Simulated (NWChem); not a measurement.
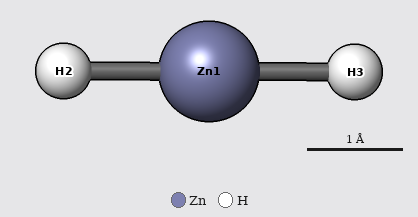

Fig. 1: The structure (ball-and-stick view, seen on its broad side; atoms are numbered from 1 in the order of the input). Sticks mark near contacts. Bond lengths as drawn: H–Zn 1.54 Å.

# Single-point calculation, with input and output: ZnH₂

The run: single-point calculation of ZnH₂. Method and program: TPSSh/STO-3G, RKS (NWChem 7.3.0).

The run did not end well. The geometry comes from this level: PBE0-D4/def2-TZVP.

The input
```
START h2zn
TITLE "H2Zn"
memory 2200 mb
GEOMETRY noautosym nocenter noautoz
  Zn      -0.003700      -0.021600      -0.004400
  H        0.590600       1.324200       0.465500
  H       -0.597900      -1.367400      -0.474400
END
BASIS spherical bse
  Zn library STO-3G
  H library STO-3G
END
DFT
  xc xctpssh
  grid fine
  convergence energy 1e-08
  iterations 100
  mulliken
  print low
END
TASK dft energy
```

Run as:
```bash
nwchem h2zn.nw > h2zn.out
```

The program's output
```
Northwest Computational Chemistry Package (NWChem) 7.3.0
             --------------------------------------------------------

           Job information
           ---------------

    nwchem branch   = 7.3.0
    use scalapack   = T
    input           = h2zn.nw
    prefix          = h2zn.
    data base       = ./h2zn.db
    status          = startup
    nproc           =        1

           Memory information
           ------------------

    heap     =     72089596 doubles =      550.0 Mbytes
    stack    =     72089601 doubles =      550.0 Mbytes
    global   =    144179200 doubles =     1100.0 Mbytes (distinct from heap & stack)
    total    =    288358397 doubles =     2200.0 Mbytes
    verify   = yes
    hardfail = no

           Directory information
           ---------------------

  0 permanent = .
  0 scratch   = .

                                NWChem Input Module
                                -------------------

                                       H2Zn
                                       ----

 Scaling coordinates for geometry "geometry" by  1.889725989
 (inverse scale =  0.529177249)

                             Geometry "geometry" -> ""
                             -------------------------

 Output coordinates in angstroms (scale by  1.889725989 to convert to a.u.)

  No.       Tag          Charge          X              Y              Z
 ---- ---------------- ---------- -------------- -------------- --------------
    1 Zn                  30.0000    -0.00370000    -0.02160000    -0.00440000
    2 H                    1.0000     0.59060000     1.32420000     0.46550000
    3 H                    1.0000    -0.59790000    -1.36740000    -0.47440000

      Atomic Mass
      -----------

      Zn                63.929100
      H                  1.007825

 Effective nuclear repulsion energy (a.u.)      20.7299112320

            Nuclear Dipole moment (a.u.)
            ----------------------------
        X                 Y               Z
 ---------------- ---------------- ----------------
    -0.2235545844    -1.3061786033    -0.2662623918

            XYZ format geometry
            -------------------
     3
 geometry
 Zn                   -0.00370000    -0.02160000    -0.00440000
 H                     0.59060000     1.32420000     0.46550000
 H                    -0.59790000    -1.36740000    -0.47440000

 ==============================================================================
                                internuclear distances
 ------------------------------------------------------------------------------
       center one      |      center two      | atomic units |  angstroms
 ------------------------------------------------------------------------------
    2 H                |   1 Zn               |     2.91850  |     1.54440
    3 H                |   1 Zn               |     2.91848  |     1.54439
 ------------------------------------------------------------------------------
                         number of included internuclear distances:          2
 ==============================================================================

 ==============================================================================
                                 internuclear angles
 ------------------------------------------------------------------------------
        center 1       |       center 2       |       center 3       |  degrees
 ------------------------------------------------------------------------------
    2 H                |   1 Zn               |   3 H                |   179.99
 ------------------------------------------------------------------------------
                            number of included internuclear angles:          1
 ==============================================================================

                      Basis "ao basis" -> "" (spherical)
                      -----
  [basis functions not shown]

 Summary of "ao basis" -> "" (spherical)
 ------------------------------------------------------------------------------
       Tag                 Description            Shells   Functions and Types
 ---------------- ------------------------------  ------  ---------------------
 Zn                          STO-3G                  8       18   4s3p1d
 H                           STO-3G                  1        1   1s

                                 NWChem DFT Module
                                 -----------------

                                       H2Zn

  Caching 1-el integrals
   Time after variat. SCF:      0.1

     ---------------------------------------------
      Total Density - Mulliken Population Analysis
     ---------------------------------------------

    Atom       Charge   Shell Charges
 -----------   ------   -------------------------------------------------------
    1 Zn  30    28.57   2.00  2.00  6.00  2.00  5.94  1.94  4.47  4.22
    2 H    1     1.71   1.71
    3 H    1     1.71   1.71
   Time prior to 1st pass:      0.1

           Memory utilization after 1st SCF pass:
           Heap Space remaining (MW):       37.40            37403308
          Stack Space remaining (MW):       72.09            72089364

   convergence    iter        energy       DeltaE   RMS-Dens  Diis-err    time
 ---------------- ----- ----------------- --------- --------- ---------  ------
 d= 0,ls=0.0,diis     1  -1753.3121264251 -1.77D+03  3.11D-01  1.37D+01     0.2
 d= 0,ls=0.0,diis     2  -1757.8790501376 -4.57D+00  1.43D-01  4.50D+00     0.3
 d= 0,ls=0.0,diis     3  -1759.4108325638 -1.53D+00  3.10D-02  1.19D+00     0.4
 d= 0,ls=0.0,diis     4  -1759.2020303737  2.09D-01  1.22D-02  1.87D+00     0.5
 d= 0,ls=0.0,diis     5  -1759.1182484735  8.38D-02  5.82D-03  2.00D+00     0.6
  Resetting Diis
 d= 0,ls=0.0,diis     6  -1759.0994239403  1.88D-02  7.24D-03  2.11D+00     0.7
 d= 0,ls=0.0,diis     7  -1759.0422849339  5.71D-02  4.87D-01  2.19D+00     0.8
 d= 0,ls=0.5,diis     8  -1744.4096791203  1.46D+01  4.83D-01  4.70D+00     0.9
 d= 0,ls=0.5,diis     9  -1758.5721177405 -1.42D+01  1.85D-02  3.48D+00     1.0
 d= 0,ls=0.5,diis    10  -1758.4202103848  1.52D-01  1.11D-02  3.31D+00     1.1
 d= 0,ls=0.5,diis    11  -1758.3127424163  1.07D-01  5.23D-03  3.47D+00     1.2
 d= 0,ls=0.5,diis    12  -1758.2675305801  4.52D-02  3.61D-04  3.55D+00     1.3
 d= 0,ls=0.5,diis    13  -1758.2655655919  1.96D-03  5.55D-05  3.54D+00     1.4
 d= 0,ls=0.5,diis    14  -1758.2657360189 -1.70D-04  5.20D-04  3.54D+00     1.5
 d= 0,ls=0.5,diis    15  -1758.2712217087 -5.49D-03  2.22D-04  3.52D+00     1.6
 d= 0,ls=0.5,diis    16  -1758.2731472416 -1.93D-03  2.55D-05  3.51D+00     1.7
 d= 0,ls=0.5,diis    17  -1758.2730866263  6.06D-05  1.09D-02  3.52D+00     1.8
 d= 0,ls=0.5,diis    18  -1758.1645748169  1.09D-01  4.74D-01  3.83D+00     1.9
 d= 0,ls=0.5,diis    19  -1744.4549404641  1.37D+01  4.73D-01  5.78D+00     2.0
 d= 0,ls=0.5,diis    20  -1758.2368341704 -1.38D+01  1.07D-02  4.03D+00     2.1
 d= 0,ls=0.5,diis    21  -1758.2353474015  1.49D-03  7.94D-03  3.69D+00     2.2
 d= 0,ls=0.5,diis    22  -1758.2985433990 -6.32D-02  6.44D-03  3.46D+00     2.3
 d= 0,ls=0.5,diis    23  -1758.3505924787 -5.20D-02  1.70D-03  3.31D+00     2.4
 d= 0,ls=0.5,diis    24  -1758.3381847860  1.24D-02  3.29D-03  3.36D+00     2.5
 d= 0,ls=0.5,diis    25  -1758.3194249123  1.88D-02  6.85D-03  3.40D+00     2.6
 d= 0,ls=0.5,diis    26  -1758.3631164296 -4.37D-02  1.04D-02  3.28D+00     2.7
 d= 0,ls=0.5,diis    27  -1758.3022245877  6.09D-02  5.83D-03  3.43D+00     2.8
 d= 0,ls=0.5,diis    28  -1758.2461867000  5.60D-02  3.49D-03  3.60D+00     2.9
 d= 0,ls=0.5,diis    29  -1758.2795035957 -3.33D-02  3.02D-01  3.48D+00     3.0
 d= 0,ls=0.5,diis    30  -1753.2947416825  4.98D+00  2.80D-02  1.40D+01     3.2
 d= 0,ls=0.5,diis    31  -1753.5751812688 -2.80D-01  1.75D-02  1.51D+01     3.3
 d= 0,ls=0.5,diis    32  -1753.9433709609 -3.68D-01  2.48D-02  1.68D+01     3.4
 d= 0,ls=0.5,diis    33  -1754.4223811693 -4.79D-01  7.22D-03  1.82D+01     3.5
 d= 0,ls=0.5,diis    34  -1754.3870571021  3.53D-02  4.86D-03  1.86D+01     3.6
 d= 0,ls=0.5,diis    35  -1754.4430913141 -5.60D-02  1.67D-02  1.87D+01     3.7
 d= 0,ls=0.5,diis    36  -1754.8380338528 -3.95D-01  6.25D-02  1.84D+01     3.8
 d= 0,ls=0.5,diis    37  -1756.2156020414 -1.38D+00  2.33D-01  1.24D+01     3.9
 d= 0,ls=0.5,diis    38  -1758.9825708768 -2.77D+00  3.60D-02  2.38D+00     4.0
 d= 0,ls=0.5,diis    39  -1758.7227420838  2.60D-01  9.48D-03  2.55D+00     4.1
 d= 0,ls=0.5,diis    40  -1758.6679439240  5.48D-02  1.25D-02  2.52D+00     4.2
 d= 0,ls=0.5,diis    41  -1758.7752119241 -1.07D-01  2.51D-02  2.05D+00     4.3
 d= 0,ls=0.5,diis    42  -1758.9678006443 -1.93D-01  4.20D-02  1.72D+00     4.4
 d= 0,ls=0.5,diis    43  -1759.2643442726 -2.97D-01  3.23D-02  1.31D+00     4.6
 d= 0,ls=0.5,diis    44  -1759.4471453801 -1.83D-01  4.57D-02  8.31D-01     4.7
 d= 0,ls=0.5,diis    45  -1759.6115117013 -1.64D-01  2.56D-02  1.55D-01     4.8
 d= 0,ls=0.5,diis    46  -1759.6469940584 -3.55D-02  1.56D-02  1.36D-02     4.9
 d= 0,ls=0.5,diis    47  -1759.6493981722 -2.40D-03  5.33D-03  1.71D-02     5.0
 d= 0,ls=0.5,diis    48  -1759.6480705360  1.33D-03  3.81D-03  2.36D-02     5.1
 d= 0,ls=0.5,diis    49  -1759.6507525476 -2.68D-03  2.39D-03  5.48D-03     5.2
 d= 0,ls=0.5,diis    50  -1759.6515304377 -7.78D-04  9.59D-04  1.29D-03     5.3
 d= 0,ls=0.5,diis    51  -1759.6516160647 -8.56D-05  1.41D-03  1.35D-03     5.4
 d= 0,ls=0.5,diis    52  -1759.6518543536 -2.38D-04  1.50D-03  6.48D-04     5.5
 d= 0,ls=0.5,diis    53  -1759.6520484064 -1.94D-04  2.04D-03  7.76D-04     5.6
 d= 0,ls=0.5,diis    54  -1759.6524163142 -3.68D-04  2.68D-03  8.13D-04     5.7
 d= 0,ls=0.5,diis    55  -1759.6530107753 -5.94D-04  3.65D-03  1.31D-03     5.8
 d= 0,ls=0.5,diis    56  -1759.6540847349 -1.07D-03  4.98D-03  2.23D-03     5.9
 d= 0,ls=0.5,diis    57  -1759.6560069988 -1.92D-03  6.72D-03  3.97D-03     6.0
 d= 0,ls=0.5,diis    58  -1759.6592268897 -3.22D-03  9.13D-03  8.10D-03     6.1
 d= 0,ls=0.5,diis    59  -1759.6641836756 -4.96D-03  1.22D-02  1.81D-02     6.1
 d= 0,ls=0.5,diis    60  -1759.6697574987 -5.57D-03  1.61D-02  4.84D-02     6.2
 d= 0,ls=0.5,diis    61  -1759.6697800419 -2.25D-05  2.07D-02  1.45D-01     6.3
 d= 0,ls=0.5,diis    62  -1759.6417317562  2.80D-02  2.55D-02  4.84D-01     6.4
 d= 0,ls=0.5,diis    63  -1759.5311704167  1.11D-01  3.01D-02  1.57D+00     6.5
 d= 0,ls=0.5,diis    64  -1759.2383134096  2.93D-01  3.15D-02  4.46D+00     6.6
 d= 0,ls=0.5,diis    65  -1758.7138259463  5.24D-01  3.03D-02  9.41D+00     6.7
 d= 0,ls=0.5,diis    66  -1758.0154357756  6.98D-01  2.71D-02  1.48D+01     6.8
 d= 0,ls=0.5,diis    67  -1757.2897937421  7.26D-01  2.28D-02  1.84D+01     6.9
 d= 0,ls=0.5,diis    68  -1756.6802106879  6.10D-01  1.89D-02  1.95D+01     7.0
 d= 0,ls=0.5,diis    69  -1756.2092005707  4.71D-01  1.56D-02  1.92D+01     7.1
 d= 0,ls=0.5,diis    70  -1755.8642758073  3.45D-01  1.23D-02  1.82D+01     7.2
 d= 0,ls=0.5,diis    71  -1755.6447250987  2.20D-01  9.39D-03  1.73D+01     7.3
 d= 0,ls=0.5,diis    72  -1755.5216075914  1.23D-01  6.89D-03  1.65D+01     7.4
 d= 0,ls=0.5,diis    73  -1755.4635656581  5.80D-02  5.46D-03  1.59D+01     7.5
 d= 0,ls=0.5,diis    74  -1755.4092530860  5.43D-02  5.43D-03  1.56D+01     7.6
 d= 0,ls=0.5,diis    75  -1755.4087696972  4.83D-04  5.25D-03  1.55D+01     7.7
 d= 0,ls=0.5,diis    76  -1755.4060945644  2.68D-03  1.02D-02  1.55D+01     7.8
 d= 0,ls=0.5,diis    77  -1755.3787284702  2.74D-02  3.42D-02  1.57D+01     7.9
 d= 0,ls=0.5,diis    78  -1756.1507647589 -7.72D-01  1.47D-01  1.28D+01     8.0
 d= 0,ls=0.5,diis    79  -1759.4693809904 -3.32D+00  5.49D-02  1.34D+00     8.1
 d= 0,ls=0.5,diis    80  -1759.6508375514 -1.81D-01  2.46D-02  3.24D-01     8.2
 d= 0,ls=0.5,diis    81  -1759.5750318024  7.58D-02  2.17D-02  8.36D-01     8.3
 d= 0,ls=0.5,diis    82  -1759.4494652569  1.26D-01  1.28D-02  1.41D+00     8.4
 d= 0,ls=0.5,diis    83  -1759.4528228206 -3.36D-03  9.58D-03  1.31D+00     8.5
 d= 0,ls=0.5,diis    84  -1759.4196613454  3.32D-02  7.14D-03  1.40D+00     8.6
 d= 0,ls=0.5,diis    85  -1759.4060360953  1.36D-02  5.77D-03  1.41D+00     8.7
 d= 0,ls=0.5,diis    86  -1759.4089208273 -2.88D-03  4.85D-03  1.36D+00     8.8
 d= 0,ls=0.5,diis    87  -1759.4185972539 -9.68D-03  3.35D-03  1.30D+00     8.9
 d= 0,ls=0.5,diis    88  -1759.4192221330 -6.25D-04  3.16D-03  1.29D+00     9.0
 d= 0,ls=0.5,diis    89  -1759.4315736030 -1.24D-02  1.22D-02  1.23D+00     9.1
 d= 0,ls=0.5,diis    90  -1759.3469641161  8.46D-02  6.17D-03  1.58D+00     9.2
 d= 0,ls=0.5,diis    91  -1759.3068391195  4.01D-02  1.53D-02  1.68D+00     9.3
 d= 0,ls=0.5,diis    92  -1759.4106918285 -1.04D-01  8.04D-03  1.24D+00     9.4
 d= 0,ls=0.5,diis    93  -1759.4538319633 -4.31D-02  1.33D-02  1.09D+00     9.5
 d= 0,ls=0.5,diis    94  -1759.5238745632 -7.00D-02  2.68D-02  7.78D-01     9.6
 d= 0,ls=0.5,diis    95  -1759.6344781101 -1.11D-01  1.85D-02  2.42D-01     9.7
 d= 0,ls=0.5,diis    96  -1759.6798355520 -4.54D-02  9.47D-03  5.80D-02     9.8
 d= 0,ls=0.5,diis    97  -1759.6932568423 -1.34D-02  9.15D-03  2.67D-02     9.9
 d= 0,ls=0.5,diis    98  -1759.7024658141 -9.21D-03  6.79D-03  6.38D-03    10.0
 d= 0,ls=0.5,diis    99  -1759.7063540564 -3.89D-03  6.85D-03  3.78D-03    10.1
 d= 0,ls=0.5,diis   100  -1759.7081326334 -1.78D-03  5.52D-03  1.13D-02    10.2

      Calculation failed to converge
      ------------------------------

         Total DFT energy =    -1759.708634398592
      One electron energy =    -2494.461018059018
           Coulomb energy =      785.772693697613
    Exchange-Corr. energy =      -71.750221269179
 Nuclear repulsion energy =       20.729911231991

 Numeric. integr. density =       31.999998680972

     Total iterative time =     10.3s

     ---------------------------------------------
      Total Density - Mulliken Population Analysis
     ---------------------------------------------

    Atom       Charge   Shell Charges
 -----------   ------   -------------------------------------------------------
    1 Zn  30    29.61   2.00  2.00  6.00  2.00  5.91  1.69  1.57  8.45
    2 H    1     1.19   1.19
    3 H    1     1.19   1.19

     -------------------------------------------
      Total Density - Lowdin Population Analysis
     -------------------------------------------

    Atom       Charge   Shell Charges
 -----------   ------   -------------------------------------------------------
    1 Zn  30    29.62   2.00  2.00  5.99  2.00  5.86  1.65  1.67  8.45
    2 H    1     1.19   1.19
    3 H    1     1.19   1.19
 ------------------------------------------------------------------------
 dft energy failed                                                                                  0
 ------------------------------------------------------------------------
 ------------------------------------------------------------------------
  current input line :
    21: TASK dft energy
 ------------------------------------------------------------------------
 ------------------------------------------------------------------------
 This type of error is most commonly associated with calculations not reaching convergence criteria
 ------------------------------------------------------------------------

0:dft energy failed:Received an Error in Communication
  Errorcode: -1
```

Outcome

```csv
quantity,value
outcome,not converged
hardware,"1 thread of Intel Xeon (Granite Rapids), 16 GiB of memory available, shared host"
wall time,11 s
peak memory,0.11 GiB
```

The run did not converge. Its last values are not results. Notes on the run: dft energy failed.
